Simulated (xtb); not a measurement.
# C5H5F (SMILES C=C1C=C1CF): GFN1-xTB

What is the electronic atomisation energy of C5H5F at GFN1-xTB? 

The results are computed with xtb 6.7.1.

5 further runs of the same task are left out: 5 set aside as unsound or not needed.

## Step 1: The molecule

C5H5F has 11 atoms, charge 0, and is taken as a singlet. SMILES: `C=C1C=C1CF`. The coordinates come from a GFN2-xTB relaxation. This is one conformer, not always the lowest.

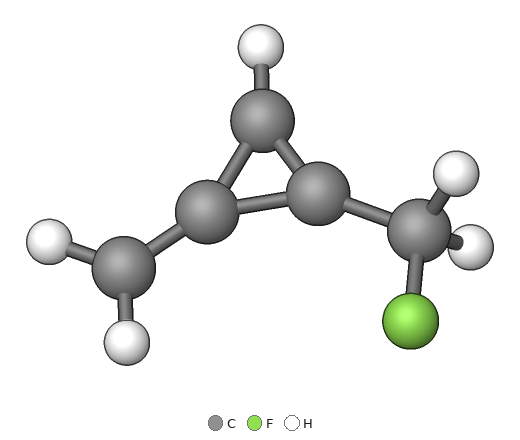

Viewed from a chosen angle; carbon grey, fluorine green, hydrogen white.

## Step 2: Energy and forces at GFN1-xTB

Input file input.inp:

```
$chrg 0
$spin 0
$end
```

Input file coord:

```
$coord angs
    -0.3153000    -2.0915200     0.3548100  C
    -0.0487300    -0.8260600     0.5533200  C
     0.3157900     0.3091300     1.3776500  C
     0.1171900     0.5434400     0.0864500  C
     0.0779800     1.4994500    -1.0233900  C
    -0.1198400     0.8738500    -2.2295100  F
    -0.5658000    -2.4649200    -0.6222400  H
    -0.2931800    -2.8003200     1.1642200  H
     0.5597900     0.6950200     2.3376100  H
    -0.7513800     2.2092000    -0.8957900  H
     1.0234700     2.0527300    -1.1031300  H
$end
```

Command:

```bash
xtb coord --json --input input.inp --gfn 1 --grad > xtb.out 2> xtb.err
```

What it wrote:

```text
* xtb version 6.7.1
[...]
          :  # basis functions                  34          :
[...]
          :  # electrons                        32          :
[...]
          :  Hamiltonian                  GFN1-xTB          :
[...]
          :  net charge                          0          :
          :  unpaired electrons                  0          :
[...]
   *** convergence criteria satisfied after 10 iterations ***
[...]
         ::                     SUMMARY                     ::
         :::::::::::::::::::::::::::::::::::::::::::::::::::::
         :: total energy             -18.279830341193 Eh    ::
         :: gradient norm              0.022066668270 Eh/a0 ::
         :: HOMO-LUMO gap              3.542236954839 eV    ::
         ::.................................................::
         :: SCC energy               -18.534957229532 Eh    ::
         :: -> electrostatic           0.024423769592 Eh    ::
         :: repulsion energy           0.258522953143 Eh    ::
         :: dispersion energy         -0.003396064803 Eh    ::
         :: halogen bond corr.         0.000000000000 Eh    ::
         :: add. restraining           0.000000000000 Eh    ::
         :: total charge              -0.000000000000 e     ::
         :::::::::::::::::::::::::::::::::::::::::::::::::::::
[...]
        16        2.0000           -0.3990282             -10.8581 (HOMO)
        17                         -0.2688534              -7.3159 (LUMO)
[...]
          | TOTAL ENERGY              -18.279830341193 Eh   |
          | GRADIENT NORM               0.022066668270 Eh/α |
          | HOMO-LUMO GAP               3.542236954839 eV   |
           -------------------------------------------------
[...]
```

Standard error:

```text
normal termination of xtb
```

Wall time 0.034 s (1 thread of Intel Xeon 6975P-C (Granite Rapids), shared host).

## Step 3: The C atom: the energy at GFN1-xTB

Input file .CHRG:

```
0
```

Input file .UHF:

```
2
```

Input file geom.xyz:

```xyz
1
start
C      0.000000     0.000000     0.000000
```

Run the same way, it converges to -1.73932 Eh (log not shown).

## Step 4: The F atom: the energy at GFN1-xTB

Input file coord:

```
$coord
      0.000000000000      0.000000000000      0.000000000000  f
$end
```

Run the same way, it converges to -4.99694 Eh (log not shown).

## Step 5: The H atom: the energy at GFN1-xTB

Input file struc.xyz:

```xyz
1
H
H      0.000000     0.000000     0.000000
```

Command:

```bash
xtb struc.xyz --json -c 0 --uhf 1 --gfn 1 > xtb.out 2> xtb.err
```

What it wrote:

```text
* xtb version 6.7.1
[...]
          :  # basis functions                   2          :
[...]
          :  # electrons                         1          :
[...]
          :  Hamiltonian                  GFN1-xTB          :
[...]
          :  net charge                          0          :
          :  unpaired electrons                  1          :
[...]
   *** convergence criteria satisfied after 3 iterations ***
[...]
         ::                     SUMMARY                     ::
         :::::::::::::::::::::::::::::::::::::::::::::::::::::
         :: total energy              -0.401429474462 Eh    ::
         :: gradient norm              0.000000000000 Eh/a0 ::
         :: HOMO-LUMO gap              8.751550000000 eV    ::
         ::.................................................::
         :: SCC energy                -0.401429474462 Eh    ::
         :: -> electrostatic           0.000000000000 Eh    ::
         :: repulsion energy           0.000000000000 Eh    ::
         :: dispersion energy          0.000000000000 Eh    ::
         :: halogen bond corr.         0.000000000000 Eh    ::
         :: add. restraining           0.000000000000 Eh    ::
         :: total charge               0.000000000000 e     ::
         :::::::::::::::::::::::::::::::::::::::::::::::::::::
[...]
         1        1.0000           -0.4014295             -10.9235 (HOMO)
         2                         -0.0798159              -2.1719 (LUMO)
[...]
          | TOTAL ENERGY               -0.401429474462 Eh   |
          | GRADIENT NORM               0.000000000000 Eh/α |
          | HOMO-LUMO GAP               8.751550000000 eV   |
           -------------------------------------------------
[...]
```

Standard error:

```text
normal termination of xtb
```

Run time: 0.021 s. Hardware: 1 thread of Intel Xeon 6975P-C (Granite Rapids), shared host.

## Step 6: Summary of results

At GFN1-xTB:

| quantity | value |
| --- | --- |
| molecule: total energy | -18.27983 Eh |
| molecule: dipole moment | 3.35 D |
| molecule: HOMO energy | -10.86 eV |
| molecule: LUMO energy | -7.32 eV |
| molecule: HOMO–LUMO gap | 3.54 eV |
| molecule: dispersion energy | -8.92 kJ/mol |
| molecule: largest force on an atom | 0.823 eV/Å |
| C atom: total energy | -1.73932 Eh |
| C atom: dipole moment | 0.00 D |
| C atom: HOMO energy (partly filled) | -10.05 eV |
| C atom: LUMO energy | -10.05 eV |
| F atom: total energy | -4.99694 Eh |
| F atom: dipole moment | 0.00 D |
| F atom: HOMO energy (partly filled) | -17.27 eV |
| H atom: total energy | -0.40143 Eh |
| H atom: dipole moment | 0.00 D |
| H atom: HOMO energy (partly filled) | -10.92 eV |
| electronic atomisation energy | 70.182 eV |

In words: The method runs without spin polarisation, so open shells lack the exchange term that lowers high spin: such energies come out too high. The largest force (molecule) is 0.82 eV/Å: the shape isn't a stationary point for this species at this level. Taking the molecule apart into free atoms costs 70.18 eV (1618 kcal/mol), before zero-point energy and without spin-orbit coupling. Tight-binding and semi-empirical models aren't fitted to free atoms, so this value can be far from the true one.
